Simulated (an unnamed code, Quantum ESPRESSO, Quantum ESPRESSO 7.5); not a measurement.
# Y(0001), 4 layers, one monolayer of Li on fcc sites against a metal electrode

How does the Fermi level of Y(0001), 4 layers, one monolayer of Li on fcc sites move as charge is added against a counter-electrode?

Main program and level: Quantum ESPRESSO 7.5; plane-wave DFT, PBE, GBRV ultrasoft pseudopotentials (geometry by the unnamed code with PAW datasets; geometry under PBE).

## (1) The starting structure

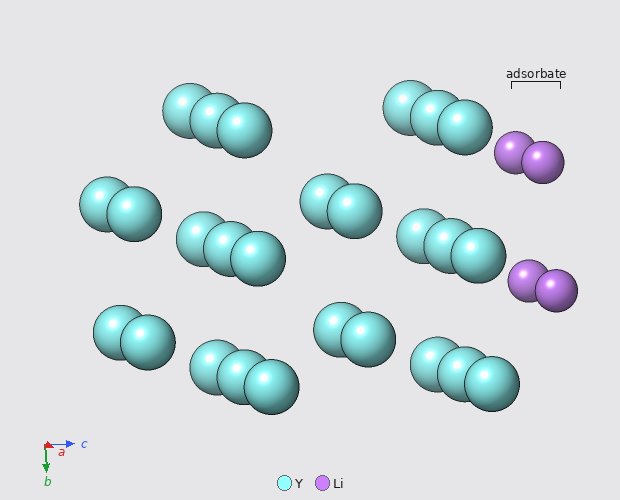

The cell as given, from the side, with the c axis across the page (yttrium teal, lithium purple). 2×2×1 cells are drawn. Some periodic images of atoms are drawn too.

The cell holds 5 atoms: 4 Y and 1 Li. Its edges and angles: a = 3.650 Å, b = 3.650 Å, c = 26.601 Å, α = 90.0°, β = 90.0°, γ = 60.0°. It derives from Y. Vacuum lies along c.

As a file:

```xyz
5
Lattice="3.6500 0.0000 0.0000 1.8250 3.1610 0.0000 0.0000 0.0000 26.6012" Properties=species:S:1:pos:R:3
Y     3.6500    2.1073    7.8000
Y     0.0000    0.0000   10.6671
Y     3.6500    2.1073   13.5341
Y     0.0000    0.0000   16.4012
Li    1.8250    1.0537   18.7827
```

## (2) Relaxation with the unnamed code

A relaxation in the unnamed code fixes the structure of this slab for the runs on it.

Contents of input.yaml:

```yaml
crystal:
  lattice:
    - [3.65, 0.0, 0.0]
    - [1.825, 3.1609927238, 0.0]
    - [0.0, 0.0, 26.601225]
  atoms:
    - { symbol: "Y", position: [0.6666666667, 0.6666666667, 0.2932195792] }
    - { symbol: "Y", position: [0.0, 0.0, 0.4009993901] }
    - { symbol: "Y", position: [0.6666666667, 0.6666666667, 0.508779201] }
    - { symbol: "Y", position: [0.0, 0.0, 0.6165590119] }
    - { symbol: Li, position: [0.3333333333, 0.3333333333, 0.7060851568] }
kpoints:
  mp_grid: { grid: [6, 6, 1] }
hamiltonian:
  xc: pbe
scf:
  occupations: { method: fermi_dirac, width: 0.1 }
  convergence: { dr2_threshold: 1.0e-08 }
efield:
  axis: 3
  dipole_correction: true
  ramp_position: 0.97
  ramp_width: 0.04
relax:
  f_tol: 0.01
  constraints: [{ sites: [0, 1] }]
output:
  write_potential: true
  write_density: true
  volumetric_format: npy
```

On the command line:

```console
dft run input.yaml --threads 4 --pin off --max-ram 8192MiB --backend cpu --events-out ev --progress --plain --runs-dir out
```

Numbers of over 12 decimals in the logs are rounded to 6 here.

Output:

```text
Engine: dft, aarch64-unknown-linux-gnu
Pseudopotentials: kind: paw
Pseudopotential: Y, paw, valence charge 11, recommended cutoff 420 eV (normal), Y.paw
Pseudopotential: Li, paw, valence charge 3, recommended cutoff 420 eV (normal), Li.paw
Functional definition: PBE
  parameter kappa = 0.804
  parameter beta = 0.066725
  exchange = pbe_x(kappa = kappa, mu = beta*pi^2/3)
  correlation = pbe_c(beta = beta)
Crystal: 5 atoms, lattice volume = 306.915 Å³
Basis set: ecut = 420 eV, 5921 PW (Γ), exchange–correlation on 50×50×360 points (8 copies of the dense FFT grid, shifted against one another)
Bands: 29, of which v1, the nominal top of the filled ones, is band 24 counted from 1 (23 counted from 0)
Symmetry: 6 space group operations
Space group: P3m1 (ITA 156), of the structure as read, at distance tolerance 6.7e-5 Å
k-points: 7 of 36 (time reversal used)
Non-local potential: Y, projectors of the file, l = 0: 3, l = 1: 2, l = 2: 2, l = 3: 1
Non-local potential: Li, projectors of the file, l = 0: 3, l = 1: 2, l = 2: 1
PAW form: soft (Blöchl's): semilocal exchange-correlation on the pseudo side does not see the compensation charge
PAW one-centre angular grid: Y, 590 points (default); XC on 64 Gauss nodes
PAW one-centre angular grid: Li, 110 points (default); XC on 64 Gauss nodes
Initial density: superposition of atomic densities (neutral atoms: chi_scale 0, normalization atom), corrected by the library's trained network
Initial wavefunctions: pseudopotential atomic-orbital guess
Functional: x = pbe(κ = 0.804, μ = 0.219515), c = pbe(β = 0.066725)
SCF iter   1: F=—  HF=-15598.344940 eV  |F-HF|=—  |Δ(HF+E_count)|=         —  Δρ=3.68e-3  dr2=2.16e0  ethr=1.77e-3  p=0.056 e·Å  D=3.27e-2 V/Å  ΔV_dip=-0.87 eV  dr2_dipole=8.06e-1  V_vac-E_F(+/−)=2.14/3.00 eV  ⟨swp⟩=7.7  Hψ=2147  notcnv=0
efield: sawtooth ramp at fractional position 0.9700 (set: `efield.ramp_position`, or a place that a band, a saddle search or an elastic batch's reference lends), width 0.0400; the density the first Hamiltonian is built on has a dipole p = 0.056 e·Å; the dipole correction subtracts the counter field D = 3.27e-2 V/Å, which shifts the + side's vacuum level by -0.87 eV against the − side's; the planar-averaged density in the ramp window peaks in size at 1.0e-4 e/Å³
automatic band count: the SCF goes on with 34 bands, as 29 were too few: the levels above may hold too much charge
preconditioner: auto → LDOS  [metal: Δε(μ)=0.029 eV  Ē_g=2.600 eV  σ=0.100 eV  W_gap=0.07  n_scr=22 (ndim 8)  ℏωp=7.6 eV  f_vac=0.435  D(μ)=9.13/eV (n_scr^D=84)  β→1.0]
SCF iter   2: F=—  HF=-15598.299276 eV  |F-HF|=—  |Δ(HF+E_count)|=   4.57e-2  Δρ=1.50e-3  dr2=7.84e-2  ethr=1.77e-3  p=0.011 e·Å  D=6.54e-3 V/Å  ΔV_dip=-0.17 eV  dr2_dipole=4.46e-2  V_vac-E_F(+/−)=3.07/3.24 eV  ⟨swp⟩=2.0  Hψ=308  notcnv=0
SCF iter   3: F=—  HF=-15598.296610 eV  |F-HF|=—  |Δ(HF+E_count)|=   2.67e-3  Δρ=4.75e-4  dr2=9.80e-3  ethr=1.67e-4  p=0.031 e·Å  D=1.84e-2 V/Å  ΔV_dip=-0.49 eV  dr2_dipole=1.01e-3  V_vac-E_F(+/−)=2.79/3.28 eV  ⟨swp⟩=1.9  Hψ=263  notcnv=0
SCF iter   4: F=—  HF=-15598.296488 eV  |F-HF|=—  |Δ(HF+E_count)|=   1.22e-4  Δρ=1.65e-4  dr2=4.90e-4  ethr=2.09e-5  p=0.033 e·Å  D=1.94e-2 V/Å  ΔV_dip=-0.52 eV  dr2_dipole=3.56e-5  V_vac-E_F(+/−)=2.81/3.33 eV  ⟨swp⟩=1.0  Hψ=238  notcnv=0
SCF iter   5: F=—  HF=-15598.296487 eV  |F-HF|=—  |Δ(HF+E_count)|=   6.62e-7  Δρ=7.14e-5  dr2=5.55e-5  ethr=1.04e-6  p=0.034 e·Å  D=2.00e-2 V/Å  ΔV_dip=-0.53 eV  dr2_dipole=1.72e-5  V_vac-E_F(+/−)=2.82/3.35 eV  ⟨swp⟩=2.7  Hψ=361  notcnv=0
SCF iter   6: F=—  HF=-15598.296496 eV  |F-HF|=—  |Δ(HF+E_count)|=   8.82e-6  Δρ=2.39e-5  dr2=5.65e-6  ethr=1.18e-7  p=0.035 e·Å  D=2.04e-2 V/Å  ΔV_dip=-0.54 eV  dr2_dipole=1.47e-9  V_vac-E_F(+/−)=2.82/3.36 eV  ⟨swp⟩=2.4  Hψ=376  notcnv=0
SCF iter   7: F=—  HF=-15598.296550 eV  |F-HF|=—  |Δ(HF+E_count)|=   5.39e-5  Δρ=1.09e-5  dr2=1.10e-6  ethr=1.20e-8  p=0.035 e·Å  D=2.06e-2 V/Å  ΔV_dip=-0.55 eV  dr2_dipole=3.11e-9  V_vac-E_F(+/−)=2.82/3.37 eV  ⟨swp⟩=2.0  Hψ=367  notcnv=0
SCF iter   8: F=—  HF=-15598.296550 eV  |F-HF|=—  |Δ(HF+E_count)|=   9.13e-9  Δρ=3.67e-6  dr2=2.11e-7  ethr=2.34e-9  p=0.035 e·Å  D=2.06e-2 V/Å  ΔV_dip=-0.55 eV  dr2_dipole=3.49e-8  V_vac-E_F(+/−)=2.82/3.37 eV  ⟨swp⟩=2.0  Hψ=316  notcnv=0
SCF iter   9: F=—  HF=-15598.296550 eV  |F-HF|=—  |Δ(HF+E_count)|=   3.18e-9  Δρ=1.27e-6  dr2=3.83e-8  ethr=4.49e-10  p=0.035 e·Å  D=2.07e-2 V/Å  ΔV_dip=-0.55 eV  dr2_dipole=1.10e-8  V_vac-E_F(+/−)=2.82/3.37 eV  ⟨swp⟩=2.6  Hψ=367  notcnv=0
SCF iter  10: F=-15598.296550 eV  HF=-15598.296550 eV  |F-HF|=2.59e-9  |Δ(HF+E_count)|=  2.18e-10  Δρ=4.26e-7  dr2=2.71e-9  ethr=2.13e-11  p=0.035 e·Å  D=2.07e-2 V/Å  ΔV_dip=-0.55 eV  dr2_dipole=7.82e-10  V_vac-E_F(+/−)=2.82/3.37 eV  ⟨swp⟩=8.1  Hψ=1254  notcnv=0
SCF 1 converged in 10 iterations: F = -15598.296550 eV  dr2 = 2.71e-9
  greatest PAW one-centre occupation: 1.000 electrons in one spin orbital (limit 2), on the Li atom at site 4 (counted from 0), in its partial waves of l = 0
relax step   1: F+E_penalty+E_count = -15598.29655015 eV  Δ(F+E_penalty+E_count) = +0.000e0 eV  max|allowed force component| = 4.802e-1 eV/Å  Δτ_max = 0.0000 Å  (10 SCF iters, accepted)
Bands: 34, of which v1, the nominal top of the filled ones, is band 24 counted from 1 (23 counted from 0)
Initial density: handed on by an earlier stage of this run
Initial wavefunctions: those handed on with the density
SCF iter   1: F=—  HF=-15598.409276 eV  |F-HF|=—  |Δ(HF+E_count)|=         —  Δρ=5.05e-3  dr2=2.35e0  ethr=3.10e-3  p=0.035 e·Å  D=2.07e-2 V/Å  ΔV_dip=-0.55 eV  dr2_dipole=8.74e-1  V_vac-E_F(+/−)=2.81/3.36 eV  ⟨swp⟩=3.4  Hψ=601  notcnv=0
efield: sawtooth ramp at fractional position 0.9700 (set: `efield.ramp_position`, or a place that a band, a saddle search or an elastic batch's reference lends), width 0.0400; the density the first Hamiltonian is built on has a dipole p = 0.035 e·Å; the dipole correction subtracts the counter field D = 2.07e-2 V/Å, which shifts the + side's vacuum level by -0.55 eV against the − side's; the planar-averaged density in the ramp window peaks in size at 2.4e-6 e/Å³
preconditioner: auto → LDOS  [metal: Δε(μ)=0.101 eV  Ē_g=2.623 eV  σ=0.100 eV  W_gap=0.25  n_scr=22 (ndim 8)  ℏωp=7.6 eV  f_vac=0.427  D(μ)=8.24/eV (n_scr^D=72)  β→1.0]
SCF iter   2: F=—  HF=-15598.341203 eV  |F-HF|=—  |Δ(HF+E_count)|=   6.81e-2  Δρ=1.70e-3  dr2=9.74e-2  ethr=3.10e-3  p=0.045 e·Å  D=2.63e-2 V/Å  ΔV_dip=-0.70 eV  dr2_dipole=3.13e-2  V_vac-E_F(+/−)=2.67/3.37 eV  ⟨swp⟩=1.7  Hψ=299  notcnv=0
[...]
SCF iter   5: F=—  HF=-15598.342688 eV  |F-HF|=—  |Δ(HF+E_count)|=   2.67e-5  Δρ=5.07e-5  dr2=5.00e-5  ethr=3.73e-6  p=0.044 e·Å  D=2.61e-2 V/Å  ΔV_dip=-0.69 eV  dr2_dipole=1.27e-7  V_vac-E_F(+/−)=2.67/3.37 eV  ⟨swp⟩=1.1  Hψ=247  notcnv=0
SCF iter   6: F=—  HF=-15598.342702 eV  |F-HF|=—  |Δ(HF+E_count)|=   1.42e-5  Δρ=1.27e-5  dr2=1.98e-6  ethr=1.06e-7  p=0.044 e·Å  D=2.62e-2 V/Å  ΔV_dip=-0.70 eV  dr2_dipole=3.24e-8  V_vac-E_F(+/−)=2.67/3.37 eV  ⟨swp⟩=2.0  Hψ=258  notcnv=0
SCF iter   7: F=—  HF=-15598.342759 eV  |F-HF|=—  |Δ(HF+E_count)|=   5.66e-5  Δρ=4.70e-6  dr2=1.83e-7  ethr=4.21e-9  p=0.044 e·Å  D=2.61e-2 V/Å  ΔV_dip=-0.69 eV  dr2_dipole=6.53e-8  V_vac-E_F(+/−)=2.67/3.37 eV  ⟨swp⟩=2.6  Hψ=363  notcnv=0
SCF iter   8: F=—  HF=-15598.342759 eV  |F-HF|=—  |Δ(HF+E_count)|=   2.21e-8  Δρ=1.74e-6  dr2=3.74e-8  ethr=3.90e-10  p=0.044 e·Å  D=2.61e-2 V/Å  ΔV_dip=-0.69 eV  dr2_dipole=1.35e-8  V_vac-E_F(+/−)=2.67/3.37 eV  ⟨swp⟩=1.7  Hψ=271  notcnv=0
SCF iter   9: F=-15598.342759 eV  HF=-15598.342759 eV  |F-HF|=1.44e-9  |Δ(HF+E_count)|=   1.92e-9  Δρ=3.47e-7  dr2=7.94e-10  ethr=2.13e-11  p=0.044 e·Å  D=2.61e-2 V/Å  ΔV_dip=-0.69 eV  dr2_dipole=1.06e-11  V_vac-E_F(+/−)=2.67/3.37 eV  ⟨swp⟩=8.4  Hψ=1371  notcnv=0
SCF 3 converged in 9 iterations: F = -15598.342759 eV  dr2 = 7.94e-10
relax step   3: F+E_penalty+E_count = -15598.34275862 eV  Δ(F+E_penalty+E_count) = -2.196e-3 eV  max|allowed force component| = 1.368e-1 eV/Å  Δτ_max = 0.1739 Å  (9 SCF iters, accepted)
[...]
relax step   4: F+E_penalty+E_count = -15598.34703567 eV  Δ(F+E_penalty+E_count) = -4.277e-3 eV  max|allowed force component| = 1.373e-2 eV/Å  Δτ_max = 0.0797 Å  (8 SCF iters, accepted)
SCF iter   1: F=—  HF=-15598.347088 eV  |F-HF|=—  |Δ(HF+E_count)|=         —  Δρ=1.84e-4  dr2=2.98e-3  ethr=4.11e-5  p=0.045 e·Å  D=2.65e-2 V/Å  ΔV_dip=-0.70 eV  dr2_dipole=5.20e-4  V_vac-E_F(+/−)=2.66/3.37 eV  ⟨swp⟩=1.9  Hψ=396  notcnv=0
efield: sawtooth ramp at fractional position 0.9700 (set: `efield.ramp_position`, or a place that a band, a saddle search or an elastic batch's reference lends), width 0.0400; the density the first Hamiltonian is built on has a dipole p = 0.045 e·Å; the dipole correction subtracts the counter field D = 2.65e-2 V/Å, which shifts the + side's vacuum level by -0.70 eV against the − side's; the planar-averaged density in the ramp window peaks in size at 3.9e-6 e/Å³
preconditioner: auto → LDOS  [metal: Δε(μ)=0.101 eV  Ē_g=2.608 eV  σ=0.100 eV  W_gap=0.25  n_scr=22 (ndim 8)  ℏωp=7.6 eV  f_vac=0.428  D(μ)=8.66/eV (n_scr^D=72)  β→1.0]
SCF iter   2: F=—  HF=-15598.347019 eV  |F-HF|=—  |Δ(HF+E_count)|=   6.90e-5  Δρ=6.46e-5  dr2=5.98e-5  ethr=6.35e-6  p=0.045 e·Å  D=2.67e-2 V/Å  ΔV_dip=-0.71 eV  dr2_dipole=4.14e-6  V_vac-E_F(+/−)=2.66/3.37 eV  ⟨swp⟩=1.0  Hψ=294  notcnv=0
SCF iter   3: F=—  HF=-15598.347019 eV  |F-HF|=—  |Δ(HF+E_count)|=   5.95e-7  Δρ=2.96e-5  dr2=2.36e-5  ethr=1.27e-7  p=0.045 e·Å  D=2.65e-2 V/Å  ΔV_dip=-0.70 eV  dr2_dipole=1.36e-6  V_vac-E_F(+/−)=2.66/3.37 eV  ⟨swp⟩=2.1  Hψ=300  notcnv=0
SCF iter   4: F=—  HF=-15598.347023 eV  |F-HF|=—  |Δ(HF+E_count)|=   3.96e-6  Δρ=1.18e-5  dr2=4.07e-6  ethr=5.02e-8  p=0.045 e·Å  D=2.65e-2 V/Å  ΔV_dip=-0.71 eV  dr2_dipole=2.55e-7  V_vac-E_F(+/−)=2.66/3.37 eV  ⟨swp⟩=1.0  Hψ=238  notcnv=0
SCF iter   5: F=—  HF=-15598.347074 eV  |F-HF|=—  |Δ(HF+E_count)|=   5.08e-5  Δρ=3.04e-6  dr2=1.30e-7  ethr=8.67e-9  p=0.045 e·Å  D=2.65e-2 V/Å  ΔV_dip=-0.70 eV  dr2_dipole=1.19e-9  V_vac-E_F(+/−)=2.66/3.37 eV  ⟨swp⟩=1.0  Hψ=238  notcnv=0
SCF iter   6: F=—  HF=-15598.347074 eV  |F-HF|=—  |Δ(HF+E_count)|=   3.49e-9  Δρ=9.93e-7  dr2=1.40e-8  ethr=2.77e-10  p=0.045 e·Å  D=2.65e-2 V/Å  ΔV_dip=-0.70 eV  dr2_dipole=4.47e-10  V_vac-E_F(+/−)=2.66/3.37 eV  ⟨swp⟩=2.0  Hψ=286  notcnv=0
SCF iter   7: F=-15598.347074 eV  HF=-15598.347074 eV  |F-HF|=8.44e-10  |Δ(HF+E_count)|=   1.48e-9  Δρ=2.81e-7  dr2=6.65e-10  ethr=2.13e-11  p=0.045 e·Å  D=2.65e-2 V/Å  ΔV_dip=-0.70 eV  dr2_dipole=1.93e-12  V_vac-E_F(+/−)=2.66/3.37 eV  ⟨swp⟩=8.0  Hψ=1323  notcnv=0
SCF 5 converged in 7 iterations: F = -15598.347074 eV  dr2 = 6.65e-10
relax step   5: F+E_penalty+E_count = -15598.34707402 eV  Δ(F+E_penalty+E_count) = -3.835e-5 eV  max|allowed force component| = 1.030e-3 eV/Å  Δτ_max = 0.0060 Å  (7 SCF iters, accepted)
NSCF: frozen V_eff on 7 k-points
the band table was solved once a step of the walk had ended and its energy, with any forces and stress, was formed, with the checks that follow a solve (1083 applications of the Hamiltonian). They found nothing against the state; the energy, forces and stress were not computed again (output.eigenvalues in the input reference)
WARN: The output density's exchange-correlation potential varies sharply where the density is thin. Do not read a vacuum level from v_tot or v_xc, or from such a field of the output density. On a cell that repeats whose density bears no net charge and no dipole along the vacuum's axis use v_es (v_loc + v_h of the components); under efield.dipole_correction with no amplitude use v_es + v_field, which holds any externa [...]
SCF converged after 7 iterations
Free energy (F): -15598.347074 eV
Harris-Foulkes:  -15598.347074 eV  (|F-HF|=8.44e-10)
Internal energy: -15598.066820 eV  (E = F + TS)
E sigma→0 (E₀):  -15598.206947 eV
Entropy (-TS):   -0.280254 eV (-56.051 meV/atom)
Fermi energy:    2.676984 eV
Dipole field:    D = 0.026494 V/Å  (p = 0.044937 e·Å, saw-weighted, corrected)
Work function:   Φ+ = 2.6628 eV   Φ− = 3.3677 eV
Levels:          The Fermi level and band energies are counted from a zero that moves with the ramp; work functions are not
--- Per-component energies (eV) ---
  E_band       = -873.087084
  E_kinetic    = 1235.614686
  E_local      = -24890.363297  (includes V_loc(G=0)·N_el)
  E_nonlocal   = 167.327970
  E_hartree    = 11821.576805
  E_xc         = -699.346516
  E_vxc        = -803.800239  (∫ρ·V_xc dr)
  E_paw        = -11322.352814  (= ΣΔE_a)
  E_vpaw       = -225.639418  (= ΣTr[D̂ρ^β])
  E_aug_tail   = 0.000024  (compensation charges beyond the density's cutoff)
  E_efield     = 0.000595  (sawtooth field / dipole correction)
  E_vefield    = 0.619156  (∫n·V_field dr)
  E_ewald      = 8089.475728
  E_smearing   = -0.280254  (= −TS)
  E_closure    = 0.000000  (closes the sum)
  Σ components = -15598.347074   (vs F -15598.347074, Δ=0.00e0)
--- Forces (eV/Å), atoms counted from 1 ---
  atom   1  Y      0.00000000     0.00000000     0.17828702
  atom   2  Y     -0.00000000    -0.00000000    -0.17742217
  atom   3  Y      0.00000000     0.00000000    -0.00085798
  atom   4  Y      0.00000000    -0.00000000     0.00102364
  atom   5  Li    -0.00000000    -0.00000000    -0.00102961
  max |Σ_I F_I| component: 8.89e-7 eV/Å
--- Band table (eV; the first three rows and the last of 7) ---
  k-point 0: bands = [... 20 lower, 0.5011, 1.2835, 2.8427, 3.3247, 3.4217, 3.8356, 4.2294, 4.2294, ... 6 higher]
  k-point 1: bands = [... 20 lower, 0.9739, 1.6281, 2.8121, 2.9914, 3.2994, 3.5642, 3.6565, 3.8280, ... 6 higher]
  k-point 2: bands = [... 20 lower, 1.6205, 2.0486, 2.3510, 2.6337, 2.8678, 3.0464, 3.4458, 3.8200, ... 6 higher]
  k-point 6: bands = [... 20 lower, 2.1920, 2.2552, 2.4683, 2.5947, 2.8679, 2.8687, 3.0782, 3.1676, ... 6 higher]
--- Relaxed structure (5 steps of the walk, 5 accepted, 0 SCFs on fresh bases) ---
  F+E_penalty+E_count = -15598.34707402 eV   max|allowed force component| = 1.030e-3 eV/Å
  atoms:
    - { symbol: Y, position: [0.666667, 0.666667, 0.2932195792] }
    - { symbol: Y, position: [-1.850371707762447e-17, -1.8503717077624468e-17, 0.400999] }
    - { symbol: Y, position: [0.666667, 0.666667, 0.509435] }
    - { symbol: Y, position: [-1.850371707762447e-17, -1.850371707762447e-17, 0.615378] }
    - { symbol: Li, position: [0.333333, 0.333333, 0.714604] }
```

Wall time 6.8 s (4 threads of Arm Neoverse V2, shared host); peak memory 0.65 GiB; 25 s of CPU time.

The steps of the relaxation:

```csv
step,energy less that of the first step (eV),largest force component (eV/Å)
1,0.0000,0.4802
2,-0.0440,0.1920
3,-0.0462,0.1368
4,-0.0505,0.0137
5,-0.0505,0.0010
```

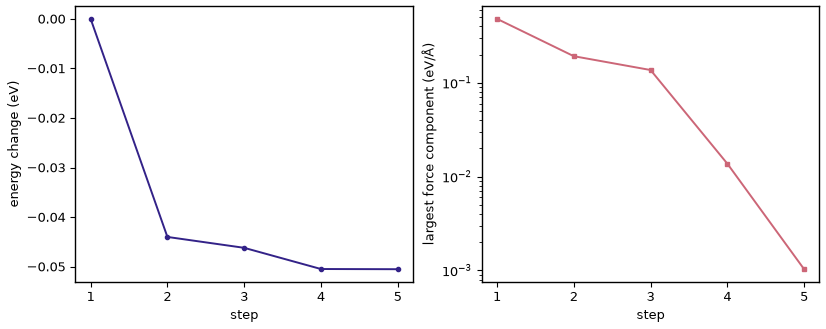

Energy and largest force along the relaxation.

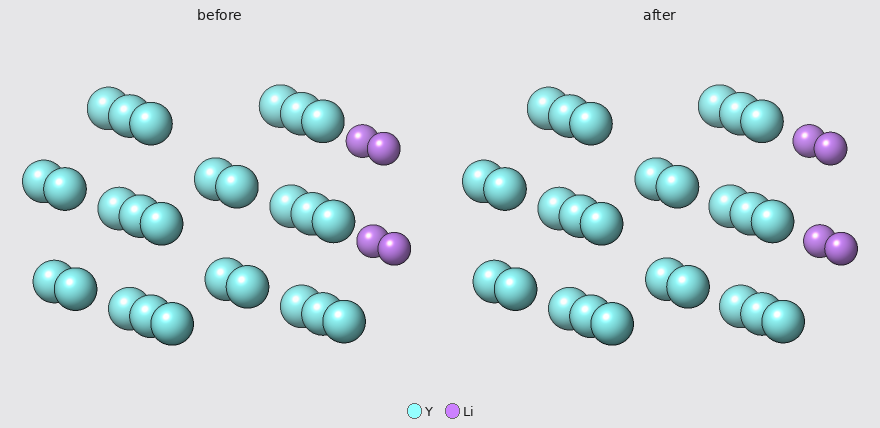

Before and after, at one scale.

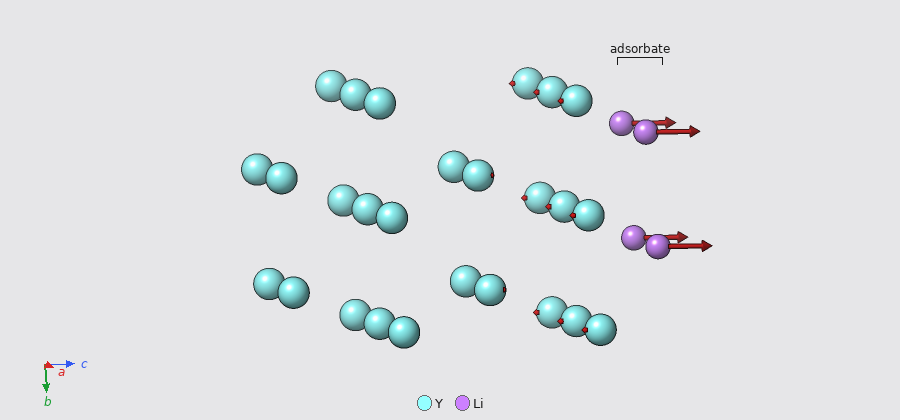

Displacements in the relaxation, exaggerated; the longest in the cell stands for 0.23 Å. 2×2×1 cells are drawn. Some periodic images of atoms are drawn too.

The atoms that moved most (Å):

| atom | dx | dy | dz | length |
| --- | --- | --- | --- | --- |
| Li5 | 0.000 | 0.000 | 0.227 | 0.227 |
| Y4 | 0.000 | 0.000 | -0.031 | 0.031 |
| Y3 | 0.000 | 0.000 | 0.017 | 0.017 |

Final coordinates:

```cif
data_structure
_symmetry_space_group_name_H-M 'P 1'
_symmetry_Int_Tables_number 1
_cell_length_a 3.6500
_cell_length_b 3.6500
_cell_length_c 26.6012
_cell_angle_alpha 90.000
_cell_angle_beta 90.000
_cell_angle_gamma 60.000
_cell_volume 306.91
loop_
_atom_site_label
_atom_site_type_symbol
_atom_site_fract_x
_atom_site_fract_y
_atom_site_fract_z
_atom_site_occupancy
Y1 Y 0.66667 0.66667 0.29322 1
Y2 Y 0.00000 0.00000 0.40100 1
Y3 Y 0.66667 0.66667 0.50944 1
Y4 Y 0.00000 0.00000 0.61538 1
Li5 Li 0.33333 0.33333 0.71460 1
```

The relaxation lowers the energy by 10 meV an atom. Held were the atoms numbered 1 and 2; the forces quoted are those on the free ones.

This step gave:

* free energy: -15598.3471 eV
* energy at zero smearing: -15598.2069 eV
* smearing term TS: 0.2803 eV
* Fermi energy: 2.677 eV
* symmetry operations: 6
* work function of the upper face: 2.663 eV
* work function of the lower face: 3.368 eV
* dipole along the normal: 0.04494 e·Å

(Part 1 of 6 ends here.)

[Logs are printed without paths, hosts, clocks, repeated set-up lines and the standing remarks that a program may print on its own settings, such as how far it seeks lower states.]

[Hosts, paths, dates, database ids (printed as entryN), source tags and the programs' standing remarks are cut or masked in the printed files.]

[Maps of the electrostatic potential energy from the unnamed code leave out the sawtooth potential of an applied field or a dipole correction, so their vacuum need not be flat; planar profiles and work functions include it.]
